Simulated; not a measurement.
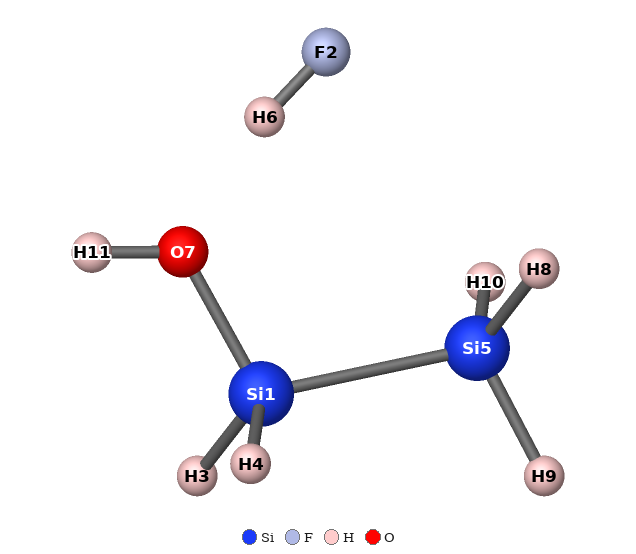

Sticks follow a distance rule. Harmonic vibrations computed with RKS PBE0-D4/def2-TZVP at a stationary point of the same level.

> Is this a minimum or a saddle point?

A minimum: no imaginary frequency, and the lowest mode lies at 31 cm⁻¹.

> How many vibrational modes are there, and where do they lie?

27 modes: 31, 48, 137, 155, 170, 267, 359, 414, 515, 613, 668, 729, 743, 819, 835, 906, 929, 935, 963, 995, 2200, 2205, 2214, 2242, 2254, 3653, 3908 cm⁻¹.

Cost: the PBE0-D4/def2-TZVP vibrational analysis behind this (11 atoms in its input) took 90 s on 4 threads of Arm Neoverse V2. The host was shared, and the program was a development build.
